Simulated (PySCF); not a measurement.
# C6H8CuP (SMILES [PH3]->[Cu][c]1ccccc1): what the fields show

Input file:

```
{"job": {"kind": "uv", "xc": "CAM-B3LYP", "basis": "def2-SVPD", "ip": false, "nstates": 15}, "charge": 0, "multiplicity": 1}
Cu     0.007640    -0.041457     1.781634
P     -0.016908    -0.078821     4.000731
H     -1.003223    -0.845295     4.675561
H     -0.192393     1.132011     4.721232
H      1.115259    -0.559209     4.710248
C      0.008160     0.000483    -0.129666
C     -1.184557    -0.072784    -0.875565
C     -1.194983    -0.046552    -2.271541
C      0.002850     0.055178    -2.977576
C      1.203340     0.129947    -2.272584
C      1.198029     0.102337    -0.876612
H     -2.147898    -0.152933    -0.359722
H     -2.144270    -0.105472    -2.812731
H      0.000868     0.076003    -4.070851
H      2.150586     0.209612    -2.814646
H      2.163150     0.162992    -0.361492
```

Launched as:

```sh
OMP_NUM_THREADS=1 python probes_run.py task.json out
```

Geometry: PBE0-D3(BJ)/def2-SVP.

Method: PySCF 2.14.0, CAM-B3LYP/def2-SVPD, SCF density, gas phase.

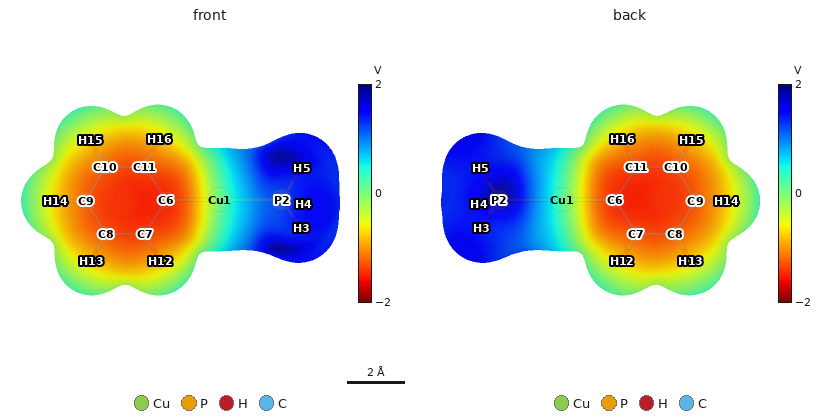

Figure 1. The molecular electrostatic potential painted on the density surface at 0.002 e/bohr³, seen from the front and from behind; red is negative and blue positive.

**Where is the surface potential most negative and most positive?**

The most negative region (about −1.5 V) lies over the π face of C6, C7 and C11, the most positive (about +1.9 V) over P2.

**How polar is the molecule by this calculation?**

Its dipole moment is 6.74 D.

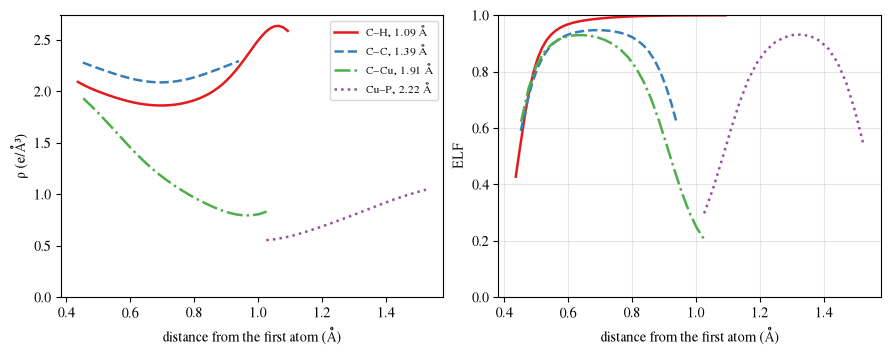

Figure 2. Total electron density and electron localisation function along straight lines between neighbouring atoms. The curves leave out the atomic cores.

**What can be read from the curves?**

C–H (1.09 Å): ρ at the midpoint is about 1.9 e/Å³; the ELF climbs to about 1 towards the hydrogen, as it does in any bond to H (an ordinary covalent bond to hydrogen).
C–C (1.39 Å): ρ at the midpoint is about 2.1 e/Å³; the ELF peaks at about 0.95 between the atoms; localised, covalent bonding.
C–Cu (1.91 Å): ρ at the midpoint is about 0.79 e/Å³; the ELF peaks at about 0.95 in the valence shell of C, 0.6 Å from its nucleus, and is about 0.35 at the midpoint.
Cu–P (2.22 Å): ρ is about 0.6 e/Å³ halfway; the ELF peaks at about 0.95 between the atoms.

Timing: the TDDFT CAM-B3LYP/def2-SVPD run behind this (16 atoms in its input) needed 99 s (wall time) on one thread of Arm Neoverse V2, with a peak memory of 1.4 GiB. The host was shared with other jobs, which can slow a run.
